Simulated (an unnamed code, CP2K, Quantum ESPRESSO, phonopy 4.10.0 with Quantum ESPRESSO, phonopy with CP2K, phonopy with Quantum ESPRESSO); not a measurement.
# CeSnS3 (Pm-3m): zone-centre modes from displaced atoms

Aim: the zone-centre modes of CeSnS3 (Pm-3m) from the forces on displaced atoms, in more than one program.

Method: DFT PBE, scalar-relativistic, plane waves, PseudoDojo norm-conserving, 4f in core pseudopotentials (first level), in Quantum ESPRESSO 7.5.

The structure was built from a prototype and need not be the compound's stable phase.

## 1. The structure

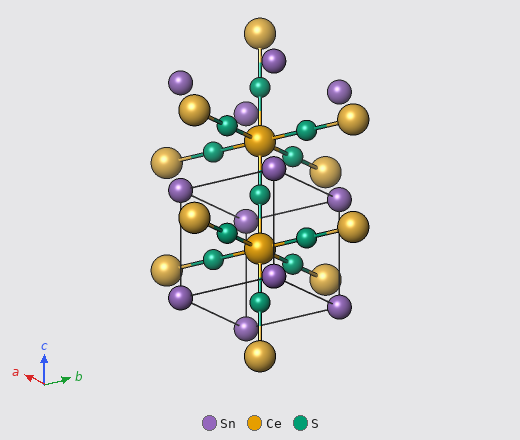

Start, viewed from a free direction; tin purple, cerium orange, sulfur teal. 1×1×2 cells are drawn. Some periodic images of atoms are drawn too.

## 2. A probe with smearing

A cheap run with smearing and empty bands tells whether the crystal has a gap, which sets the smearing width and the k meshes later on.

This step: DFT PBE, scalar-relativistic, plane waves, norm-conserving pseudopotentials, 4f in core (unnamed code).

Input file input.yaml:

```yaml
crystal:
  lattice:
    - [5.3116, 0.0, 0.0]
    - [0.0, 5.3116, 0.0]
    - [0.0, 0.0, 5.3116]
  atoms:
    - { symbol: Sn, position: [0.0, 0.0, 0.0] }
    - { symbol: Ce, position: [0.5, 0.5, 0.5] }
    - { symbol: S, position: [0.5, 0.5, 0.0] }
    - { symbol: S, position: [0.5, 0.0, 0.5] }
    - { symbol: S, position: [0.0, 0.5, 0.5] }
kpoints:
  mp_grid: { grid: [4, 4, 4] }
hamiltonian:
  xc: pbe
  pseudopotentials:
    kind: nc
    paw: { Ce: "pseudopotentials/pbe/nc/lanthanide_3plus/Ce.nc.paw" }
scf:
  occupations: { method: gaussian, width: 0.1 }
output:
  forces: true
  stress: true
  eigenvalues: true
```

Command:

```console
dft run input.yaml --threads 4 --pin off --max-ram 9216MiB --backend cpu --events-out ev --progress --plain --runs-dir out
```

Numbers of over 12 decimals in the logs are rounded to 6 here.

The log of the run:

```text
Engine: dft, aarch64-unknown-linux-gnu
Pseudopotentials: kind: nc
Pseudopotential: Sn, nc, valence charge 14, recommended cutoff 979.609905 eV (normal), Sn.nc.paw
Pseudopotential: Ce, nc, valence charge 11, recommended cutoff 653.07327 eV (normal), <dir>
Pseudopotential: S, nc, valence charge 6, recommended cutoff 770 eV (normal), S.nc.paw (PseudoDojo's, or run here from an input of PseudoDojo's: the run reads no file of this project's for it)
Functional definition: PBE
  parameter kappa = 0.804
  parameter beta = 0.066725
  exchange = pbe_x(kappa = kappa, mu = beta*pi^2/3)
  correlation = pbe_c(beta = beta)
Crystal: 5 atoms, lattice volume = 149.857 Å³
Basis set: ecut = 979.609905 eV, 10395 PW (Γ), exchange–correlation on 120×120×120 points (8 copies of the dense FFT grid, shifted against one another)
Bands: 27, of which v1, the nominal top of the filled ones, is band 22 counted from 1 (21 counted from 0)
[...]
--- Forces (eV/Å), atoms counted from 1 ---
  atom   1  Sn     0.00000000    -0.00000000    -0.00000000
  atom   2  Ce     0.00000000    -0.00000000    -0.00000000
  atom   3  S      0.00000000    -0.00000000    -0.00000000
  atom   4  S     -0.00000000    -0.00000000     0.00000000
  atom   5  S      0.00000000    -0.00000000     0.00000000
  max |Σ_I F_I| component: 3.81e-29 eV/Å
--- Stress (GPa, compression-positive) ---
        4.133994      -0.000000       0.000000
        0.000000       4.133994       0.000000
        0.000000       0.000000       4.133994
  P = ⅓ Tr σ = 4.1340 GPa (41.340 kbar)
--- Band table (eV; the first three rows and the last of 10) ---
  k-point 0: bands = [... 18 lower, 4.6507, 5.5191, 5.5191, 5.5191, 7.8230, 7.8230, 7.8230, 7.9338, ... 1 higher]
  k-point 1: bands = [... 18 lower, 4.3723, 4.4924, 5.4607, 5.4607, 6.9325, 7.4787, 7.4787, 7.9985, ... 1 higher]
  k-point 2: bands = [... 18 lower, 4.3486, 4.5607, 5.4594, 5.4594, 6.0568, 7.1579, 7.1579, 8.0677, ... 1 higher]
  k-point 9: bands = [... 18 lower, 2.5452, 5.5242, 5.5242, 5.5242, 7.6647, 7.6647, 7.6647, 11.7249, ... 1 higher]
[key lines of the parts left out:]
SCF converged after 10 iterations
Free energy (F): -4080.283366 eV
Fermi energy:    5.396628 eV
```

Wall time 4.1 s (4 threads of Arm Neoverse V1, shared host); peak memory 0.73 GiB.

Numbers from this step:

- pressure: 4.134 GPa
- volume per atom: 29.97 Å³
- gap on the k-mesh: 0 eV

No gap opens on this mesh, so smearing is kept; the start stands at 4.1 GPa.

## 3. Relaxing the cell, Quantum ESPRESSO PBE

A level has its own equilibrium cell, which is sought here; levels that aren't relaxed below take the first one's cell. Plane waves with 4f in core potentials: the basis doesn't move with the atoms and converges with the cutoff.

This step: DFT PBE, scalar-relativistic, plane waves, PseudoDojo norm-conserving, 4f in core pseudopotentials (Quantum ESPRESSO 7.5).

Input file relax.py:

```python
import os
import numpy as np
from ase.io import read, write
from ase.calculators.espresso import Espresso, EspressoProfile
from ase.constraints import FixSymmetry
from ase.optimize import BFGS
from ase.filters import FrechetCellFilter

def calculator(label):
    return Espresso(profile=EspressoProfile(command='mpirun -n 4 pw.x -nk 4', pseudo_dir=os.path.abspath('pseudo')), directory=label,
                    pseudopotentials={'Sn': 'Sn.upf', 'Ce': 'Ce.upf', 'S': 'S.upf'}, kpts=(8, 8, 8),
                    input_data=dict(ecutwfc=75.0, ecutrho=300.0, occupations='smearing', smearing='fd', degauss=0.00735, conv_thr=1e-10,
                                    mixing_beta=0.7, electron_maxstep=200, tprnfor=True, tstress=True, disk_io='none'))

atoms = read('POSCAR')
atoms.set_constraint(FixSymmetry(atoms, symprec=1e-3))
atoms.calc = calculator('relax')
opt = BFGS(FrechetCellFilter(atoms), trajectory='relax.traj')
if not opt.run(fmax=0.002, steps=80):
    raise RuntimeError('relaxation not converged')
print('cell', atoms.cell.cellpar().round(4), 'volume per atom', round(atoms.get_volume() / len(atoms), 4))
```

Input file POSCAR:

```
Sn Ce S 
 1.0000000000000000
     5.3116000000000003    0.0000000000000000    0.0000000000000000
     0.0000000000000000    5.3116000000000003    0.0000000000000000
     0.0000000000000000    0.0000000000000000    5.3116000000000003
 Sn  Ce  S  
   1   1   3
Direct
  0.0000000000000000  0.0000000000000000  0.0000000000000000
  0.5000000000000000  0.5000000000000000  0.5000000000000000
  0.5000000000000000  0.5000000000000000  0.0000000000000000
  0.5000000000000000  0.0000000000000000  0.5000000000000000
  0.0000000000000000  0.5000000000000000  0.5000000000000000
```

Command:

```console
python relax.py
```

The log of the run:

```text
[clock times left out]
Step          Energy          fmax
BFGS:    0    -4016.840073        0.849879
BFGS:    1    -4016.869798        0.781665
BFGS:    2    -4017.040819        0.052853
BFGS:    3    -4017.041685        0.003668
BFGS:    4    -4017.041690        0.000000
cell [ 5.4866  5.4866  5.4866 90.     90.     90.    ] volume per atom 33.033
```

Hardware: 4 MPI ranks.

The steps of the relaxation:

| step | energy less that of the first step (eV) | volume (Å³) |
| --- | --- | --- |
| 1 | 0.0000 | 149.86 |
| 2 | -0.0297 | 150.95 |
| 3 | -0.2007 | 164.09 |
| 4 | -0.2016 | 165.09 |
| 5 | -0.2016 | 165.16 |

| conventional cell, symmetrised | before | after | change |
| --- | --- | --- | --- |
| a (Å) | 5.312 | 5.487 | +3.3 % |
| b (Å) | 5.312 | 5.487 | +3.3 % |
| c (Å) | 5.312 | 5.487 | +3.3 % |
| volume (Å³/atom) | 29.97 | 33.03 | +10.2 % |

Final coordinates:

```
CELL_PARAMETERS angstrom
5.48663 0.00000 0.00000
0.00000 5.48663 0.00000
0.00000 0.00000 5.48663
ATOMIC_POSITIONS crystal
Sn 0.00000 0.00000 0.00000
Ce 0.50000 0.50000 0.50000
S 0.50000 0.50000 0.00000
S 0.50000 0.00000 0.50000
S 0.00000 0.50000 0.50000
```

Worked out from the results:

```yaml
volume_per_atom: 33.03 Å³
```

The cutoff is raised for this step, since the stress converges more slowly than the forces and a low one would shrink the cell.

## 4. Forces on displaced atoms, Quantum ESPRESSO PBE (own cell)

At the zone centre all cells move alike, so single atoms of the unit cell are moved, by 0.01 Å along the few directions that symmetry leaves unlike.

Input file forces.py:

```python
import os
import numpy as np
from ase.io import read, write
from ase.calculators.espresso import Espresso, EspressoProfile
from glob import glob

def calculator(label):
    return Espresso(profile=EspressoProfile(command='mpirun -n 4 pw.x -nk 4', pseudo_dir=os.path.abspath('pseudo')), directory=label,
                    pseudopotentials={'Sn': 'Sn.upf', 'Ce': 'Ce.upf', 'S': 'S.upf'}, kpts=(8, 8, 8),
                    input_data=dict(ecutwfc=64.0, ecutrho=256.0, occupations='smearing', smearing='fd', degauss=0.00735, conv_thr=1e-10,
                                    mixing_beta=0.7, electron_maxstep=200, tprnfor=True, tstress=False, disk_io='none'))

forces = []
for name in sorted(glob('POSCAR-*')):
    atoms = read(name, format='vasp')
    atoms.calc = calculator(name.replace('POSCAR', 'disp'))
    forces.append(atoms.get_forces())
    print(name, 'energy', round(atoms.get_potential_energy(), 6), 'eV  largest force', round(float(abs(forces[-1]).max()), 5), 'eV/A', flush=True)
np.save('forces.npy', np.array(forces))
```

Input file POSCAR:

```
Sn Ce S 
 1.0000000000000000
     5.4866342000000010    0.0000000000000000    0.0000000000000000
     0.0000000000000000    5.4866342000000010    0.0000000000000000
     0.0000000000000000    0.0000000000000000    5.4866342000000010
 Sn  Ce  S  
   1   1   3
Direct
  0.0000000000000000  0.0000000000000000  0.0000000000000000
  0.5000000000000000  0.5000000000000000  0.5000000000000000
  0.5000000000000000  0.5000000000000000  0.0000000000000000
  0.5000000000000000  0.0000000000000000  0.5000000000000000
  0.0000000000000000  0.5000000000000000  0.5000000000000000
```

Input file displace.py:

```python
import phonopy
from phonopy.interface.calculator import read_crystal_structure, write_supercells_with_displacements

cell, info = read_crystal_structure('POSCAR', interface_mode='vasp')
ph = phonopy.Phonopy(cell, supercell_matrix=[1, 1, 1], primitive_matrix='P')
ph.generate_displacements(distance=0.01)
write_supercells_with_displacements('vasp', ph.supercell, ph.supercells_with_displacements)
ph.save('phonopy_disp.yaml')
print(len(ph.supercells_with_displacements), 'displaced supercells of', len(ph.supercell), 'atoms')
```

Command:

```console
python displace.py
python forces.py
```

The log of the run:

```text
POSCAR-001 energy -4017.029238 eV  largest force 0.03056 eV/A
POSCAR-002 energy -4017.02868 eV  largest force 0.09624 eV/A
POSCAR-003 energy -4017.028846 eV  largest force 0.07918 eV/A
```

The largest force components lie between 0.031 and 0.096 eV/Å.

## 5. From forces to phonons, Quantum ESPRESSO PBE (own cell)

Forces over shifts give the constants, symmetry fills in the rest, and the drift of the forces is removed so that the acoustic modes vanish at Γ.

Input file phonons.py:

```python
import numpy as np
import phonopy

ph = phonopy.load('phonopy_disp.yaml', produce_fc=False, is_nac=False)
f = np.load('forces.npy')
ph.forces = f - f.mean(axis=1, keepdims=True)
ph.produce_force_constants()
ph.symmetrize_force_constants()
ph.run_qpoints([[0, 0, 0]])
print('THz', np.round(ph.qpoints.frequencies[0], 3))
ph.set_irreps([0, 0, 0], degeneracy_tolerance=0.05)
ph.show_irreps()
```

Command:

```console
python phonons.py
```

The log of the run:

```text
THz [-4.176 -4.176 -4.176 -3.807 -3.807 -3.807 -0.69  -0.69  -0.69  -0.
  0.     0.    10.024 10.024 10.024]

-------------------------------
  Irreducible representations
-------------------------------
q-point: [0. 0. 0.]
Point group: m-3m
Point group at q-point: m-3m

Original rotation matrices:

     1         2         3         4         5         6
 --------  --------  --------  --------  --------  --------
  1  0  0  -1  0  0   0 -1  0   0  1  0  -1  0  0   1  0  0
  0  1  0   0 -1  0   1  0  0  -1  0  0   0 -1  0   0  1  0
  0  0  1   0  0 -1   0  0  1   0  0 -1   0  0  1   0  0 -1

     7         8         9        10        11        12
 --------  --------  --------  --------  --------  --------
  0  1  0   0 -1  0   1  0  0  -1  0  0   0 -1  0   0  1  0
 -1  0  0   1  0  0   0 -1  0   0  1  0  -1  0  0   1  0  0
  0  0  1   0  0 -1   0  0 -1   0  0  1   0  0 -1   0  0  1

    13        14        15        16        17        18
 --------  --------  --------  --------  --------  --------
 -1  0  0   1  0  0   0  1  0   0 -1  0   0  0  1   0  0 -1
  0  1  0   0 -1  0   1  0  0  -1  0  0   1  0  0  -1  0  0
  0  0 -1   0  0  1   0  0 -1   0  0  1   0  1  0   0 -1  0

    19        20        21        22        23        24
 --------  --------  --------  --------  --------  --------
  0  0  1   0  0 -1   0  0  1   0  0 -1   0  0  1   0  0 -1
  0 -1  0   0  1  0  -1  0  0   1  0  0   0  1  0   0 -1  0
  1  0  0  -1  0  0   0 -1  0   0  1  0  -1  0  0   1  0  0

    25        26        27        28        29        30
 --------  --------  --------  --------  --------  --------
  0  0 -1   0  0  1   0  0 -1   0  0  1   0  0 -1   0  0  1
  1  0  0  -1  0  0   0 -1  0   0  1  0  -1  0  0   1  0  0
  0 -1  0   0  1  0  -1  0  0   1  0  0   0  1  0   0 -1  0

    31        32        33        34        35        36
 --------  --------  --------  --------  --------  --------
  0  0 -1   0  0  1   0  1  0   0 -1  0   1  0  0  -1  0  0
[...]
37        38        39        40        41        42
 --------  --------  --------  --------  --------  --------
[...]
43        44        45        46        47        48
 --------  --------  --------  --------  --------  --------
[...]
Transformation matrix:

 1.000  0.000  0.000
 0.000  1.000  0.000
 0.000  0.000  1.000

Rotation matrices after transformation matrix:

     E         i        C4        S4       C4^2       sgh
 --------  --------  --------  --------  --------  --------
[...]
C4        S4       C4^2       sgh       C2        sgd
 --------  --------  --------  --------  --------  --------
[...]
C4^2       sgh       C2        sgd       C3        S6
 --------  --------  --------  --------  --------  --------
[...]
C2        sgd       C3        S6        C4        S4
 --------  --------  --------  --------  --------  --------
[...]
C3        S6        C2        sgd       C3        S6
 --------  --------  --------  --------  --------  --------
[...]
C4        S4        C3        S6        C4        S4
 --------  --------  --------  --------  --------  --------
[...]
0  1  0   0 -1  0   0  0  1   0  0 -1   0  0  1   0  0 -1
  1  0  0  -1  0  0   1  0  0  -1  0  0   0 -1  0   0  1  0

    C3        S6        C2        sgd       C3        S6
 --------  --------  --------  --------  --------  --------
  0 -1  0   0  1  0  -1  0  0   1  0  0   0 -1  0   0  1  0
  0  0  1   0  0 -1   0  0  1   0  0 -1   0  0 -1   0  0  1
 -1  0  0   1  0  0   0  1  0   0 -1  0   1  0  0  -1  0  0

    C2        sgd       C3        S6        C4        S4
 --------  --------  --------  --------  --------  --------
 -1  0  0   1  0  0   0  1  0   0 -1  0   1  0  0  -1  0  0
  0  0 -1   0  0  1   0  0 -1   0  0  1   0  0 -1   0  0  1
  0 -1  0   0  1  0  -1  0  0   1  0  0   0  1  0   0 -1  0

Character table:

  1 (  -4.176): T1u
    ( 3,   0.0) ( 3, 180.0) ( 1,   0.0) ( 1, 180.0) ( 1, 180.0) ( 1,   0.0)
    ( 1,   0.0) ( 1, 180.0) ( 1, 180.0) ( 1,   0.0) ( 1, 180.0) ( 1,   0.0)
    ( 1, 180.0) ( 1,   0.0) ( 1, 180.0) ( 1,   0.0) ( 0,   0.0) ( 0,   0.0)
    ( 1, 180.0) ( 1,   0.0) ( 0,   0.0) ( 0,   0.0) ( 1,   0.0) ( 1, 180.0)
    ( 0,   0.0) ( 0,   0.0) ( 1, 180.0) ( 1,   0.0) ( 0,   0.0) ( 0,   0.0)
    ( 1,   0.0) ( 1, 180.0) ( 0,   0.0) ( 0,   0.0) ( 1,   0.0) ( 1, 180.0)
    ( 0,   0.0) ( 0,   0.0) ( 1, 180.0) ( 1,   0.0) ( 0,   0.0) ( 0,   0.0)
    ( 1, 180.0) ( 1,   0.0) ( 0,   0.0) ( 0,   0.0) ( 1,   0.0) ( 1, 180.0)

  4 (  -3.807): T2u
    ( 3,   0.0) ( 3, 180.0) ( 1, 180.0) ( 1,   0.0) ( 1, 180.0) ( 1,   0.0)
    ( 1, 180.0) ( 1,   0.0) ( 1, 180.0) ( 1,   0.0) ( 1,   0.0) ( 1, 180.0)
    ( 1, 180.0) ( 1,   0.0) ( 1,   0.0) ( 1, 180.0) ( 0,   0.0) ( 0,   0.0)
    ( 1,   0.0) ( 1, 180.0) ( 0,   0.0) ( 0,   0.0) ( 1, 180.0) ( 1,   0.0)
    ( 0,   0.0) ( 0,   0.0) ( 1,   0.0) ( 1, 180.0) ( 0,   0.0) ( 0,   0.0)
    ( 1, 180.0) ( 1,   0.0) ( 0,   0.0) ( 0,   0.0) ( 1, 180.0) ( 1,   0.0)
    ( 0,   0.0) ( 0,   0.0) ( 1,   0.0) ( 1, 180.0) ( 0,   0.0) ( 0,   0.0)
    ( 1,   0.0) ( 1, 180.0) ( 0,   0.0) ( 0,   0.0) ( 1, 180.0) ( 1,   0.0)

  7 (  -0.690): T1u
[...]
10 (  -0.000): T1u
[...]
13 (  10.024): T1u
    ( 3,   0.0) ( 3, 180.0) ( 1,   0.0) ( 1, 180.0) ( 1, 180.0) ( 1,   0.0)
    ( 1,   0.0) ( 1, 180.0) ( 1, 180.0) ( 1,   0.0) ( 1, 180.0) ( 1,   0.0)
    ( 1, 180.0) ( 1,   0.0) ( 1, 180.0) ( 1,   0.0) ( 0,   0.0) ( 0,   0.0)
    ( 1, 180.0) ( 1,   0.0) ( 0,   0.0) ( 0,   0.0) ( 1,   0.0) ( 1, 180.0)
    ( 0,   0.0) ( 0,   0.0) ( 1, 180.0) ( 1,   0.0) ( 0,   0.0) ( 0,   0.0)
    ( 1,   0.0) ( 1, 180.0) ( 0,   0.0) ( 0,   0.0) ( 1,   0.0) ( 1, 180.0)
    ( 0,   0.0) ( 0,   0.0) ( 1, 180.0) ( 1,   0.0) ( 0,   0.0) ( 0,   0.0)
    ( 1, 180.0) ( 1,   0.0) ( 0,   0.0) ( 0,   0.0) ( 1,   0.0) ( 1, 180.0)
```

Numbers from this step:

- highest optical zone-centre mode (no LO-TO term): 334.4 cm⁻¹
- lowest optical zone-centre mode: -139.3 cm⁻¹

No LO-TO term; unit eigenvectors of the mass-weighted matrix. Modes at Γ, with each element's share of the kinetic energy (negative means imaginary):

| mode | frequency (cm⁻¹) | symmetry | Sn % | Ce % | S % |
| --- | --- | --- | --- | --- | --- |
| 1 | -139.3 | T1u | 35 | 0 | 65 |
| 2 | -139.3 | T1u | 35 | 0 | 65 |
| 3 | -139.3 | T1u | 35 | 0 | 65 |
| 4 | -127.0 | T2u | 0 | 0 | 100 |
| 5 | -127.0 | T2u | 0 | 0 | 100 |
| 6 | -127.0 | T2u | 0 | 0 | 100 |
| 7 | -23.0 | T1u | 31 | 46 | 23 |
| 8 | -23.0 | T1u | 31 | 46 | 23 |
| 9 | -23.0 | T1u | 31 | 46 | 23 |
| 10 | 0.0 | T1u | 33 | 39 | 27 |
| 11 | 0.0 | T1u | 33 | 39 | 27 |
| 12 | 0.0 | T1u | 33 | 39 | 27 |
| 13 | 334.4 | T1u | 0 | 14 | 86 |
| 14 | 334.4 | T1u | 0 | 14 | 86 |
| 15 | 334.4 | T1u | 0 | 14 | 86 |

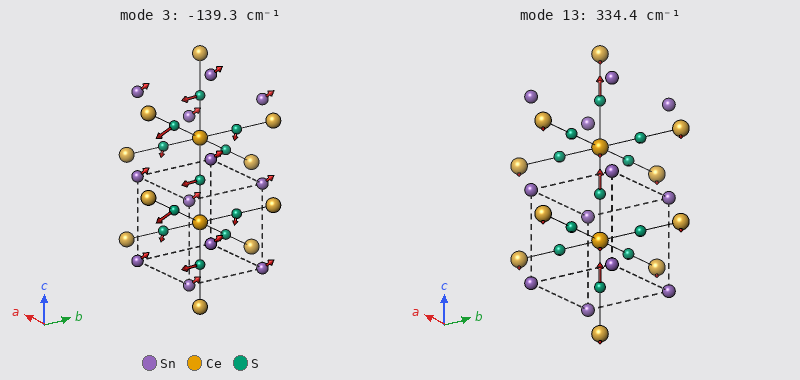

Displacement patterns of modes 3 and 13 at Γ; arrows are exaggerated. 1×1×2 cells are drawn. Some periodic images of atoms are drawn too.

The lowest optical mode at Γ is imaginary, 139i cm⁻¹.

## 6. Displaced cells, CP2K GFN1-xTB

Extended tight binding keeps a minimal basis and fitted matrix elements, to save cost against DFT; its parameters were fitted to molecules.

This step: GFN1-xTB tight binding, periodic (CP2K 2026.2).

Input file forces.py:

```python
import os
import numpy as np
from ase.io import read, write
from ase.calculators.cp2k import CP2K
from glob import glob

INP = '''&FORCE_EVAL
 &DFT
  &QS
   METHOD xTB
   EPS_DEFAULT 1E-12
   &XTB
    GFN_TYPE 1
    DO_EWALD T
    CHECK_ATOMIC_CHARGES F
   &END
  &END
  &POISSON
   &EWALD
    EWALD_TYPE SPME
    ALPHA 1.0
    GMAX 75
   &END
  &END
  &KPOINTS
   SCHEME MONKHORST-PACK 8 8 8
   GAMMA_CENTERED T
  &END
  &SCF
   EPS_SCF 1E-6
   SCF_GUESS ATOMIC
   ADDED_MOS 10
   &DIAGONALIZATION
   &END
   &MIXING
    METHOD BROYDEN_MIXING
    ALPHA 0.2
    NBUFFER 10
   &END
   &SMEAR
    METHOD FERMI_DIRAC
    ELECTRONIC_TEMPERATURE 1160
   &END
  &END
 &END
&END'''

def calculator(label):
    return CP2K(command='mpirun -n 4 cp2k.psmp -s', label=label, xc=None, basis_set=None, basis_set_file=None, potential_file=None,
                pseudo_potential=None, cutoff=None, max_scf=200, poisson_solver=None, stress_tensor=False, print_level='MEDIUM', inp=INP)

forces = []
for name in sorted(glob('POSCAR-*')):
    atoms = read(name, format='vasp')
    atoms.calc = calculator(name.replace('POSCAR', 'disp'))
    forces.append(atoms.get_forces())
    print(name, 'energy', round(atoms.get_potential_energy(), 6), 'eV  largest force', round(float(abs(forces[-1]).max()), 5), 'eV/A', flush=True)
    atoms.calc.close()
np.save('forces.npy', np.array(forces))
```

POSCAR is that of step 4.

Edit displace.py of step 4 so:

```diff
@@ -5,3 +5,3 @@
 ph = phonopy.Phonopy(cell, supercell_matrix=[1, 1, 1], primitive_matrix='P')
-ph.generate_displacements(distance=0.01)
+ph.generate_displacements(distance=0.03)
 write_supercells_with_displacements('vasp', ph.supercell, ph.supercells_with_displacements)
```

Command:

```console
python displace.py
python forces.py
```

The log of the run:

```text
POSCAR-001 energy -395.535351 eV  largest force 0.19514 eV/A
POSCAR-002 energy -395.530048 eV  largest force 0.1573 eV/A
POSCAR-003 energy -395.531559 eV  largest force 0.12926 eV/A
```

Numbers from this step:

```yaml
net_force_left_over_by_displaced_cell: 0, 0, 0 eV/Å
```

The largest force components lie between 0.13 and 0.20 eV/Å.

[end of part 1 of 2]

[Host names and launcher messages were left out of these logs when they were recorded.]

[Logs are printed without paths, hosts, clocks, repeated set-up lines and the standing remarks that a program may print on its own settings, such as how far it seeks lower states.]

[Hosts, paths, dates, database ids (printed as entryN), source tags and the programs' standing remarks are cut or masked in the printed files.]
